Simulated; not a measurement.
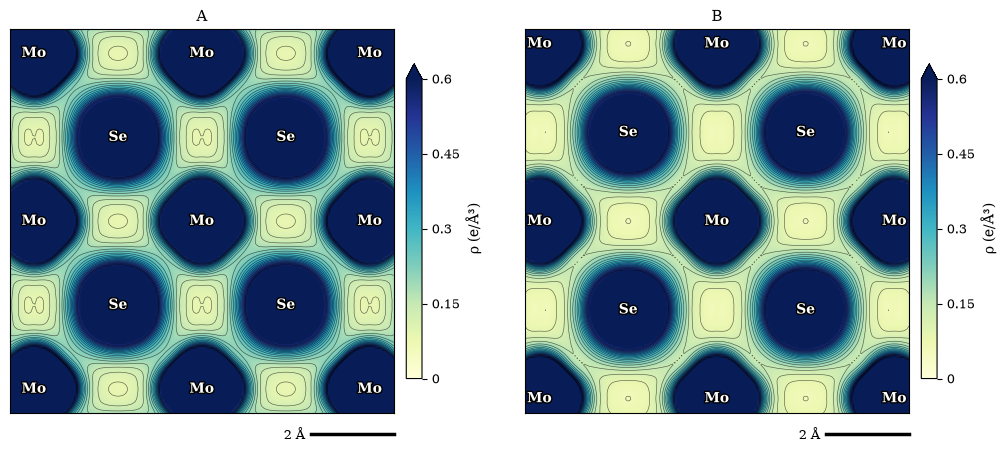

MoSe. The valence charge density (pseudo) of two cells that differ in size, on the (011) plane of each (indices in the axes of the calculation cell), at one length scale and on one colour scale: B has 27.7 Å³ an atom and A 23.5.

Space group Fm-3m; started from the rock salt prototype, which need not be the ambient phase; computed without spin polarisation.

Theory: DFT PBE+U, scalar-relativistic, plane waves, PAW.

In a PAW calculation such maps are meaningful between the atoms, not at the nuclei.

The larger cell:

```xyz
2
Lattice="0.0000 3.0264 3.0264 3.0264 0.0000 3.0264 3.0264 3.0264 0.0000" Properties=species:S:1:pos:R:3 pbc="T T T"
Mo    0.0000    0.0000    0.0000
Se    3.0264    3.0264    3.0264
```

The smaller cell: a = 4.050 Å, b = 4.050 Å, c = 4.050 Å, α = 60.00°, β = 60.00°, γ = 60.00°.

> What changes from the larger cell to the smaller?

From the larger cell to the smaller, the shortest Mo–Se contact goes from 3.03 to 2.86 Å, and the density at its midpoint from 0.17 to 0.23 e/Å³; the pressure goes from −17 to −15 GPa.

Time and hardware: of two timed runs behind this (PBE+U single point; inputs of 2 atoms), the shorter took 13 s of wall time and the longer 18 s, on one thread of Intel Xeon at 2.5 GHz (Skylake/Cascade Lake). The hosts were shared with other jobs. The program was a development build.
